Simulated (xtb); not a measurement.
Run report: C₃H₅AlBCl, molecular dynamics (part 1 of 2)

System: C₃H₅AlBCl.
Method: GFN1-xTB, ALPB solvent furane (xtb 6.7.1 later snapshot).

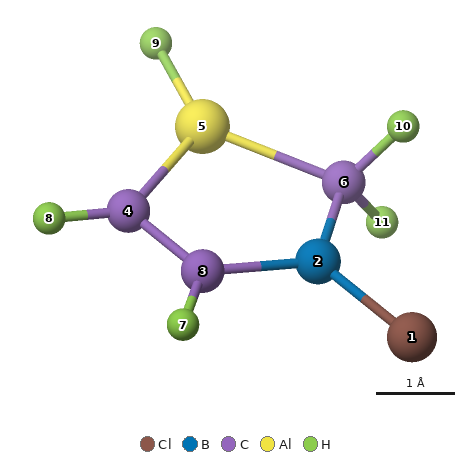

Fig. 1: The starting structure (ball-and-stick view, seen at a tilt; atoms are numbered from 1 in the order of the input). Sticks mark near contacts. Bond lengths as drawn: Al–C 1.98 to 1.99 Å, Al–H 1.55 Å, B–C 1.57 to 1.58 Å, B–Cl 1.73 Å, C–C 1.35 Å and C–H 1.09 to 1.11 Å.

Input (in.coord)
```
$coord angs
     1.2782820    -0.6427190    -2.5072950  Cl
     0.4997850    -0.2379060    -1.0168570  B
     0.4433330    -1.3006830     0.1328430  C
    -0.1362220    -0.9929320     1.3152120  C
    -0.7768970     0.8769390     1.0970390  Al
    -0.1667320     1.1722820    -0.7627600  C
     0.8972390    -2.2750000    -0.0153560  H
    -0.1431130    -1.7471560     2.1007700  H
    -1.5188390     1.7542650     2.1410730  H
     0.5769860     1.9765730    -0.9151960  H
    -0.9188270     1.3849760    -1.5328940  H
$end
```

File xtb.inp
```
$md
   temp=350
   time=0.2
   step=2
   dump=10
   hmass=4
   shake=0
   nvt=false
$scc
   guess=sad
$end
```

Machine: 1 thread of Arm Neoverse N1, 16 GiB of memory available, shared host.

Launch command:
```bash
xtb in.coord --alpb furane bar1M --md --acc 0.001 --input xtb.inp --gfn 1 -u 0 | tee run.log
```

Log
```
* xtb version 6.7.1
   ID    Z sym.   atoms
    1   17 Cl     1
    2    5 B      2
    3    6 C      3, 4, 6
    4   13 Al     5
    5    1 H      7-11

           -------------------------------------------------
          |                Calculation Setup                |
           -------------------------------------------------

          program call               : xtb in.coord --alpb furane bar1M --md --acc 0.001 --input xtb.inp --gfn 1 -u 0
          coordinate file            : in.coord
          omp threads                :                     1

molecular fragmentation (1/2 indicates fragments):
11111111211
# atoms in fragment 1/2:    10     1
 fragment masses (1/2) :      113.31        1.01
CMA distance (Bohr)    :   7.089
constraining FC (au)   :  0.0500

           -------------------------------------------------
          |                 G F N 1 - x T B                 |
           -------------------------------------------------

      * Hamiltonian:
        H0-scaling (s, p, d)           1.850000    2.250000    2.000000
        zeta-weighting                 0.000000
      * Dispersion:
        s8                             2.400000
        a1                             0.630000
        a2                             5.000000
        s9                             0.000000
      * Repulsion:
        kExp                           1.500000
        rExp                           1.000000
      * Coulomb:
        alpha                          2.000000
        third order                    atomic
        anisotropic                    false
      * Halogen bond correction:
        rad-scale                      1.300000
        damping                        0.440000

      * Solvation model:               ALPB
        Solvent                        furane
        Parameter file                 internal GFN1-xTB/ALPB
        Dielectric constant                2.9400E+00
        Reference state                gsolv [1 bar gas/1 M solution]
        Free energy shift                  6.6308E-03 Eh       4.1609E+00 kcal/mol
        Temperature                        3.5000E+02 K
        Density                            9.3600E-01 kg/L
        Solvent mass                       6.8070E+01 g/mol
        Interaction kernel             P16
        Born radius scaling (c1)           1.3436E+00
        Born radii integrator          GBOBC
        Born offset                        0.0000E+00 a0       0.0000E+00 AA
        H-bond correction              true
        Ion screening                  false
        Surface tension                    1.0000E-05 Eh       1.5569E+01 dyn/cm
        Grid points                               230 per atom

          ...................................................
          :                      SETUP                      :
          :.................................................:
          :  # basis functions                  46          :
          :  # atomic orbitals                  44          :
          :  # shells                           24          :
          :  # electrons                        30          :
          :  # halogen bonds                     0          :
          :  max. iterations                   250          :
          :  Hamiltonian                  GFN1-xTB          :
          :  restarted?                      false          :
          :  GBSA solvation                   true          :
          :  PC potential                    false          :
          :  electronic temp.          300.0000000     K    :
          :  accuracy                    0.0010000          :
          :  -> integral cutoff          0.5500000E+02      :
          :  -> integral neglect         0.1000000E-10      :
          :  -> SCF convergence          0.1000000E-08 Eh   :
          :  -> wf. convergence          0.2000000E-07 e    :
          :  Broyden damping             0.4000000          :
          :  net charge                          0          :
          :  unpaired electrons                  0          :
          ...................................................

 iter      E             dE          RMSdq      gap      omega  full diag
   1    -16.1083224 -0.161083E+02  0.890E+00    3.19       0.0  T
   2    -16.1268326 -0.185102E-01  0.510E+00    3.01       1.0  T
   3    -16.1268887 -0.561138E-04  0.708E-01    2.98       1.0  T
   4    -16.1281679 -0.127923E-02  0.117E-01    2.99       1.0  T
   5    -16.1282183 -0.503680E-04  0.167E-02    3.00       1.8  T
   6    -16.1282203 -0.196526E-05  0.629E-03    3.00       4.8  T
   7    -16.1282204 -0.111228E-06  0.182E-03    3.00      16.5  T
   8    -16.1282204 -0.160418E-07  0.358E-04    3.00      84.3  T
   9    -16.1282204 -0.303338E-09  0.721E-05    3.00     418.0  T
  10    -16.1282204 -0.141647E-10  0.110E-05    3.00    2741.8  T
  11    -16.1282204 -0.142109E-12  0.774E-07    3.00   38934.4  T
  12    -16.1282204  0.710543E-14  0.272E-07    3.00  100000.0  T
  13    -16.1282204  0.710543E-14  0.862E-08    3.00  100000.0  T
  14    -16.1282204  0.106581E-13  0.681E-09    3.00  100000.0  T

   *** convergence criteria satisfied after 14 iterations ***

         #    Occupation            Energy/Eh            Energy/eV
      -------------------------------------------------------------
         1        2.0000           -0.9113237             -24.7984
       ...           ...                  ...                  ...
         9        2.0000           -0.4920386             -13.3891
        10        2.0000           -0.4857275             -13.2173
        11        2.0000           -0.4834086             -13.1542
        12        2.0000           -0.4485908             -12.2068
        13        2.0000           -0.4428241             -12.0499
        14        2.0000           -0.4296921             -11.6925
        15        2.0000           -0.4082252             -11.1084 (HOMO)
        16                         -0.2980870              -8.1114 (LUMO)
        17                         -0.2180748              -5.9341
        18                         -0.2005930              -5.4584
        19                         -0.1254820              -3.4145
        20                         -0.1211897              -3.2977
       ...                                ...                  ...
        44                          1.1430926              31.1051
      -------------------------------------------------------------
                  HL-Gap            0.1101381 Eh            2.9970 eV
             Fermi-level           -0.3531561 Eh           -9.6099 eV

 SCC (total)                   0 d,  0 h,  0 min,  0.019 sec
 SCC setup                      ...        0 min,  0.000 sec (  1.916%)
 Dispersion                     ...        0 min,  0.000 sec (  0.218%)
 classical contributions        ...        0 min,  0.000 sec (  0.067%)
 integral evaluation            ...        0 min,  0.004 sec ( 20.618%)
 iterations                     ...        0 min,  0.007 sec ( 36.613%)
 molecular gradient             ...        0 min,  0.007 sec ( 39.616%)
 printout                       ...        0 min,  0.000 sec (  0.865%)

         :::::::::::::::::::::::::::::::::::::::::::::::::::::
         ::                     SUMMARY                     ::
         :::::::::::::::::::::::::::::::::::::::::::::::::::::
         :: total energy             -15.963003910623 Eh    ::
         :: w/o Gsasa/hb/shift       -15.958048603993 Eh    ::
         :: gradient norm              0.030870451613 Eh/a0 ::
         :: HOMO-LUMO gap              2.997011339604 eV    ::
         ::.................................................::
         :: SCC energy               -16.128220403425 Eh    ::
         :: -> electrostatic           0.008989850294 Eh    ::
         :: -> Gsolv                  -0.005744907229 Eh    ::
         ::    -> Gelec               -0.000789600599 Eh    ::
         ::    -> Gsasa               -0.011586083659 Eh    ::
         ::    -> Ghb                 -0.000000056552 Eh    ::
         ::    -> Gshift               0.006630833581 Eh    ::
         :: repulsion energy           0.169816534096 Eh    ::
         :: dispersion energy         -0.004600041294 Eh    ::
         :: halogen bond corr.         0.000000000000 Eh    ::
         :: add. restraining           0.000000000000 Eh    ::
         :: total charge              -0.000000000000 e     ::
         :::::::::::::::::::::::::::::::::::::::::::::::::::::

           -------------------------------------------------
          |                Property Printout                |
           -------------------------------------------------

    * Orbital Energies and Occupations

         #    Occupation            Energy/Eh            Energy/eV
      -------------------------------------------------------------
         1        2.0000           -0.9113237             -24.7984
       ...           ...                  ...                  ...
         3        2.0000           -0.6184064             -16.8277
         4        2.0000           -0.5866024             -15.9623
         5        2.0000           -0.5593368             -15.2203
         6        2.0000           -0.5446431             -14.8205
         7        2.0000           -0.5210696             -14.1790
         8        2.0000           -0.5167201             -14.0607
         9        2.0000           -0.4920386             -13.3891
        10        2.0000           -0.4857275             -13.2173
        11        2.0000           -0.4834086             -13.1542
        12        2.0000           -0.4485908             -12.2068
        13        2.0000           -0.4428241             -12.0499
        14        2.0000           -0.4296921             -11.6925
        15        2.0000           -0.4082252             -11.1084 (HOMO)
        16                         -0.2980870              -8.1114 (LUMO)
        17                         -0.2180748              -5.9341
        18                         -0.2005930              -5.4584
        19                         -0.1254820              -3.4145
        20                         -0.1211897              -3.2977
        21                         -0.1073091              -2.9200
        22                         -0.0940908              -2.5603
        23                         -0.0915075              -2.4900
        24                         -0.0830793              -2.2607
        25                         -0.0563316              -1.5329
        26                         -0.0501450              -1.3645
       ...                                ...                  ...
        44                          1.1430926              31.1051
      -------------------------------------------------------------
                  HL-Gap            0.1101381 Eh            2.9970 eV
             Fermi-level           -0.3531561 Eh           -9.6099 eV

  Mulliken/CM5 charges         n(s)   n(p)   n(d)
     1     -0.19937 -0.12408   1.919  5.293 -0.013
     2      0.29036  0.05694   1.010  1.700  0.000
     3     -0.10354 -0.08915   1.100  3.004  0.000
     4     -0.13443 -0.15270   1.130  3.005  0.000
     5      0.36151  0.21284   1.343  1.033  0.262
     6     -0.29825 -0.30289   1.057  3.241  0.000
     7      0.03037  0.09011   0.970  0.000  0.000
     8      0.04221  0.09735   0.958  0.000  0.000
     9     -0.12254 -0.04230   1.123  0.000  0.000
    10      0.06629  0.12599   0.934  0.000  0.000
    11      0.06739  0.12789   0.933  0.000  0.000

Wiberg/Mayer (AO) data.
largest (>0.10) Wiberg bond orders for each atom

 ---------------------------------------------------------------------------
     #   Z sym  total        # sym  WBO       # sym  WBO       # sym  WBO
```

Cost: the xtb run behind this (11 atoms in its input) took 1.7 s of wall time on one thread of Arm Neoverse N1. The machine was shared with other jobs, which can slow a run.
